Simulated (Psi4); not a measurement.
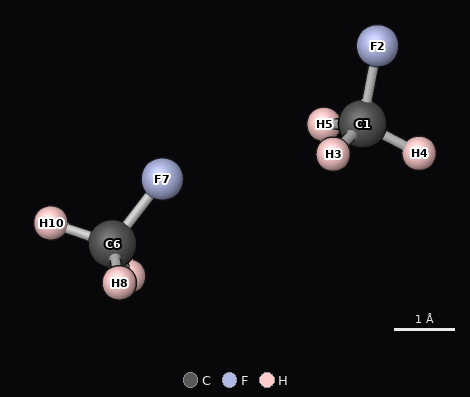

Fig. 1: The structure (ball-and-stick view, seen at a tilt; atoms are numbered from 1 in the order of the input). Bond lengths as drawn: C–F 1.38 Å and C–H 1.09 Å.

# Interaction calculation, with input and output: C$_{2}$H$_{6}$F$_{2}$ (part 1 of 2)

The run: interaction calculation of C$_{2}$H$_{6}$F$_{2}$, SMILES CF.CF. Method and program: revPBE/3-21G, RKS, dispersion D3(BJ) (Psi4 1.11).

Input file (calc.py):
```python
import psi4

psi4.set_memory(1600000000)
psi4.set_num_threads(1)
psi4.set_output_file('run.log', False)

m = psi4.geometry("""
0 1
C     -0.050720     0.032900     0.007820
F      1.094080    -0.710500    -0.168580
H     -0.918720    -0.626900    -0.057980
H     -0.104820     0.796000    -0.771980
H     -0.019820     0.508500     0.990720
--
0 1
C     -1.892330     3.069330     5.543220
F     -0.681970     2.822230     4.936340
H     -2.693990     2.674140     4.915320
H     -2.015950     4.147530     5.667810
H     -1.909290     2.578800     6.519100
symmetry c1
no_reorient
no_com
""")

psi4.set_options({
    'basis': '3-21G',
    'reference': 'rks',
})

energy_value = psi4.energy('revpbe-d3(bj)', bsse_type='vmfc')
print('E =', round(energy_value, 9))
for k, v in sorted(psi4.core.scalar_variables().items()):
    print(f'{k:45s} {v:18.10f}')
```

Command:
```bash
python calc.py
```

Log:
```
Psi4 1.11 release

   => Loading Basis Set <=

    Name: 3-21G
    Role: ORBITAL
    Keyword: BASIS

   => REVPBE-D3(BJ): Empirical Dispersion <=

        s6 =       1.000000
        s8 =       2.355000
        a1 =       0.523800
        a2 =       3.501600

         ---------------------------------------------------------
                                   SCF
                              RKS Reference
                        1 Threads,   1525 MiB Core
         ---------------------------------------------------------

  ==> Geometry <==

    Molecular point group: c1
    Full point group: C1

    Geometry (in Bohr), charge = 0, multiplicity = 1:

       Center              X                  Y                   Z               Mass
    ------------   -----------------  -----------------  -----------------  -----------------
         C           -3.575985438988     5.800193088651    10.475167653160    12.000000000000
         F           -1.288736525778     5.333241763051     9.328330662143    18.998403162730
         H           -5.090903284722     5.053392221132     9.288608618985     1.007825032230
         H           -3.809593382617     7.837695797120    10.710608631131     1.007825032230
         H           -3.608035194075     4.873225732331    12.319313584472     1.007825032230

  Running in c1 symmetry.

  Rotational constants: A =      1.32091  B =      0.01314  C =      0.01305 [cm^-1]
  Rotational constants: A =  39599.90550  B =    394.03213  C =    391.12287 [MHz]
  Nuclear repulsion =   37.451234889088326

  Charge       = 0
  Multiplicity = 1
  Electrons    = 18
  Nalpha       = 9
  Nbeta        = 9

  ==> Algorithm <==

  SCF Algorithm Type is DF.
  DIIS enabled.
  MOM disabled.
  Fractional occupation disabled.
  Guess Type is SAD.
  Energy threshold   = 1.00e-06
  Density threshold  = 1.00e-06
  Integral threshold = 1.00e-12

  ==> Primary Basis <==

  Basis Set: 3-21G
    Blend: 3-21G
    Number of shells: 16
    Number of basis functions: 24
    Number of Cartesian functions: 24
    Spherical Harmonics?: false
    Max angular momentum: 1

  ==> DFT Potential <==

   => LibXC <=

    Version 7.1.2

   => Composite Functional: REVPBE-D3BJ2B <=

    revPBE GGA Exchange-Correlation Functional

    Deriv               =              1
    GGA                 =           TRUE
    Meta                =          FALSE

    Exchange Hybrid     =          FALSE
    MP2 Hybrid          =          FALSE

   => Exchange Functionals <=

    1.0000   XC_GGA_X_PBE_R

   => Correlation Functionals <=

    1.0000     XC_GGA_C_PBE

   => LibXC Density Thresholds  <==

    XC_GGA_C_PBE:  1.00E-12
    XC_GGA_X_PBE_R:  1.00E-15

   => Molecular Quadrature <=

    Radial Scheme          =       TREUTLER
    Pruning Scheme         =           NONE
    Nuclear Scheme         =       TREUTLER

    Blocking Scheme        =         OCTREE
    BS radius alpha        =              1
    Pruning alpha          =              1
    Radial Points          =             75
    Spherical Points       =            302
    Total Points           =         108531
    Total Blocks           =            882
    Max Points             =            256
    Max Functions          =             24
    Weights Tolerance      =       1.00E-15

   => Loading Basis Set <=

    Name: (3-21G AUX)
    Role: JKFIT
    Keyword: DF_BASIS_SCF

  ==> Integral Setup <==

  DFHelper Memory: AOs need 0.002 GiB; user supplied 1.051 GiB.
  SCF_SUBTYPE=INCORE selected. In-core MEM_DF algorithm will be used.
  Using in-core AOs.

  ==> MemDFJK: Density-Fitted J/K Matrices <==

    J tasked:                   Yes
    K tasked:                    No
    wK tasked:                   No
    Memory [MiB]:              1075
    Algorithm:                 Core
    Schwarz Cutoff:           1E-12
    Mask sparsity (%):       0.0000
    Fitting Condition:        1E-10

   => Auxiliary Basis Set <=

  Basis Set: (3-21G AUX)
    Blend: DEF2-UNIVERSAL-JKFIT
    Number of shells: 68
    Number of basis functions: 242
    Number of Cartesian functions: 242
    Spherical Harmonics?: false
    Max angular momentum: 4

  Cached 100.0% of DFT collocation blocks in 0.067 [GiB].

  Minimum eigenvalue in the overlap matrix is 3.4153751884E-02.
  Reciprocal condition number of the overlap matrix is 9.1139570472E-03.
    Using symmetric orthogonalization.

  ==> Pre-Iterations <==

  SCF Guess: Superposition of Atomic Densities via on-the-fly atomic UHF (no occupation information).

   -------------------------
    Irrep   Nso     Nmo
   -------------------------
     A         24      24
   -------------------------
    Total      24      24
   -------------------------

  ==> Iterations <==

                           Total Energy        Delta E     RMS |[F,P]|

   @DF-RKS iter SAD:  -138.58697445243601   -1.38587e+02   0.00000e+00
   @DF-RKS iter   1:  -138.85515621176410   -2.68182e-01   1.57273e-02 DIIS/ADIIS
   @DF-RKS iter   2:  -138.83044544426437    2.47108e-02   1.73038e-02 DIIS/ADIIS
   @DF-RKS iter   3:  -138.92276068294740   -9.23152e-02   1.44714e-03 DIIS/ADIIS
   @DF-RKS iter   4:  -138.92305442064276   -2.93738e-04   8.13099e-04 DIIS/ADIIS
   @DF-RKS iter   5:  -138.92317214130637   -1.17721e-04   9.15012e-05 DIIS
   @DF-RKS iter   6:  -138.92317414903897   -2.00773e-06   4.67882e-06 DIIS
   @DF-RKS iter   7:  -138.92317415511829   -6.07932e-09   4.59614e-07 DIIS
  Energy and wave function converged.

  ==> Post-Iterations <==

   Electrons on quadrature grid:
      Ntotal   =   17.9999932501 ; deviation = -6.750e-06

    Orbital Energies [Eh]
    ---------------------

    Doubly Occupied:

       1A    -24.107245     2A     -9.905230     3A     -1.064070
       4A     -0.620206     5A     -0.411629     6A     -0.411609
       7A     -0.400250     8A     -0.248679     9A     -0.248673

    Virtual:

      10A      0.100926    11A      0.133068    12A      0.159078
      13A      0.159106    14A      0.642515    15A      0.692353
      16A      0.692366    17A      0.916945    18A      0.967912
      19A      0.967959    20A      1.522815    21A      1.877718
      22A      1.877727    23A      1.994311    24A      3.457242

    Final Occupation by Irrep:
              A
    DOCC [     9 ]
    NA   [     9 ]
    NB   [     9 ]

  @DF-RKS Final Energy:  -138.92317415511829

   => Energetics <=

    Nuclear Repulsion Energy =             37.4512348890883260
    One-Electron Energy =                -265.7293729962303814
    Two-Electron Energy =                 106.2786512684939169
    DFT Exchange-Correlation Energy =     -16.9199594559303392
    Empirical Dispersion Energy =          -0.0037278605397797
    VV10 Nonlocal Energy =                  0.0000000000000000
    Total Energy =                       -138.9231741551182893

Computation Completed

Properties will be evaluated at   0.000000,   0.000000,   0.000000 [a0]

Properties computed using the SCF density matrix

 Multipole Moments:

 ------------------------------------------------------------------------------------
     Multipole            Electronic (a.u.)      Nuclear  (a.u.)        Total (a.u.)
 ------------------------------------------------------------------------------------

 L = 1.  Multiply by 2.5417464519 to convert [e a0] to [Debye]
 Dipole X            :         45.0059664          -45.5630732           -0.5571068
 Dipole Y            :       -100.4509343          100.5646481            0.1137139
 Dipole Z            :       -178.8451960          179.1245127            0.2793167
 Magnitude           :                                                    0.6334956

 ------------------------------------------------------------------------------------

	total time  =          1 seconds =       0.02 minutes

    Psi4 run time: 0:00:01.46

    -----------------------------------------------------------------------
                               Psi4 1.11 release

    h
    h
    h

    -----------------------------------------------------------------------

    Memory:     1.5 GiB
    Threads:    1
                ecpint, einsums, f̶o̶r̶t̶e̶, gauxc, gcp, g̶d̶m̶a̶, geometric, g̶p̶u̶_̶d̶f̶c̶c̶,
                i̶n̶t̶e̶g̶r̶a̶t̶o̶r̶x̶x̶, i̶p̶i̶, libefp, m̶d̶i̶, m̶p̶2̶d̶, m̶r̶c̶c̶, ooo,
                o̶p̶e̶n̶f̶e̶r̶m̶i̶o̶n̶p̶s̶i̶4̶, pcmsolver, p̶s̶i̶4̶f̶o̶c̶k̶c̶i̶, p̶s̶i̶x̶a̶s̶,
                p̶y̶e̶i̶n̶s̶u̶m̶s̶, r̶e̶s̶p̶, s̶i̶m̶i̶n̶t̶, s̶n̶s̶m̶p̶2̶,
                v̶2̶r̶d̶m̶_̶c̶a̶s̶s̶c̶f̶

  ==> Geometry <==

    Molecular point group: c1
    Full point group: C1

    Geometry (in Bohr), charge = 0, multiplicity = 1:

       Center              X                  Y                   Z               Mass
    ------------   -----------------  -----------------  -----------------  -----------------
         C           -0.095846909083     0.062171989528     0.014777658301    12.000000000000
         F            2.067511559341    -1.342650412138    -0.318570030230    18.998403162730
         H           -1.736129185981    -1.184669308050    -0.109566320754     1.007825032230
         H           -0.198081092470     1.504221995864    -1.458830774331     1.007825032230
         H           -0.037454371807     0.960925734795     1.872189467014     1.007825032230
         C           -3.575985438988     5.800193088651    10.475167653160    12.000000000000
         F           -1.288736525778     5.333241763051     9.328330662143    18.998403162730
         H           -5.090903284722     5.053392221132     9.288608618985     1.007825032230
         H           -3.809593382617     7.837695797120    10.710608631131     1.007825032230
         H           -3.608035194075     4.873225732331    12.319313584472     1.007825032230

  Running in c1 symmetry.

  Rotational constants: A =      0.44031  B =      0.01299  C =      0.01272 [cm^-1]
  Rotational constants: A =  13200.23148  B =    389.49383  C =    381.42115 [MHz]
  Nuclear repulsion =  101.316006428366634

  Charge       = 0
  Multiplicity = 1
  Electrons    = 36
  Nalpha       = 18
  Nbeta        = 18

  ==> Primary Basis <==

  Basis Set: 3-21G
    Blend: 3-21G
    Number of shells: 32
    Number of basis functions: 48
    Number of Cartesian functions: 48
    Spherical Harmonics?: false
    Max angular momentum: 1

   => Molecular Quadrature <=

    Radial Scheme          =       TREUTLER
    Pruning Scheme         =           NONE
    Nuclear Scheme         =       TREUTLER

    Blocking Scheme        =         OCTREE
    BS radius alpha        =              1
    Pruning alpha          =              1
    Radial Points          =             75
    Spherical Points       =            302
    Total Points           =         217375
    Total Blocks           =           1695
    Max Points             =            256
    Max Functions          =             39
    Weights Tolerance      =       1.00E-15

  ==> Integral Setup <==

  DFHelper Memory: AOs need 0.008 GiB; user supplied 0.963 GiB.
  SCF_SUBTYPE=INCORE selected. In-core MEM_DF algorithm will be used.
  Using in-core AOs.

  ==> MemDFJK: Density-Fitted J/K Matrices <==

    J tasked:                   Yes
    K tasked:                    No
    wK tasked:                   No
    Memory [MiB]:               985
    Algorithm:                 Core
    Schwarz Cutoff:           1E-12
    Mask sparsity (%):      30.7292
    Fitting Condition:        1E-10

   => Auxiliary Basis Set <=

  Basis Set: (3-21G AUX)
    Blend: DEF2-UNIVERSAL-JKFIT
    Number of shells: 136
    Number of basis functions: 484
    Number of Cartesian functions: 484
    Spherical Harmonics?: false
    Max angular momentum: 4

  Cached 100.0% of DFT collocation blocks in 0.155 [GiB].

  Minimum eigenvalue in the overlap matrix is 3.4150529000E-02.
  Reciprocal condition number of the overlap matrix is 9.1130480738E-03.
    Using symmetric orthogonalization.

  ==> Pre-Iterations <==

  SCF Guess: Superposition of Atomic Densities via on-the-fly atomic UHF (no occupation information).

   -------------------------
    Irrep   Nso     Nmo
   -------------------------
     A         48      48
   -------------------------
    Total      48      48
   -------------------------

  ==> Iterations <==

                           Total Energy        Delta E     RMS |[F,P]|

   @DF-RKS iter SAD:  -277.17403390885823   -2.77174e+02   0.00000e+00
   @DF-RKS iter   1:  -277.71062091608354   -5.36587e-01   1.11194e-02 DIIS/ADIIS
   @DF-RKS iter   2:  -277.66146079584814    4.91601e-02   1.22240e-02 DIIS/ADIIS
   @DF-RKS iter   3:  -277.84560168803227   -1.84141e-01   1.06784e-03 DIIS/ADIIS
   @DF-RKS iter   4:  -277.84629767315522   -6.95985e-04   5.73994e-04 DIIS/ADIIS
   @DF-RKS iter   5:  -277.84653257460997   -2.34901e-04   6.55210e-05 DIIS
   @DF-RKS iter   6:  -277.84653666911811   -4.09451e-06   3.32816e-06 DIIS
   @DF-RKS iter   7:  -277.84653668154249   -1.24244e-08   3.60693e-07 DIIS
  Energy and wave function converged.

  ==> Post-Iterations <==

   Electrons on quadrature grid:
      Ntotal   =   35.9999973938 ; deviation = -2.606e-06

    Final Occupation by Irrep:
              A
    DOCC [    18 ]
    NA   [    18 ]
    NB   [    18 ]

  @DF-RKS Final Energy:  -277.84653668154249

   => Energetics <=
```

Time and hardware: the Psi4 run behind this (10 atoms in its input) took 16 s on one thread of AMD EPYC 7B13 (Zen 3). The host was shared with other jobs, which can slow a run.
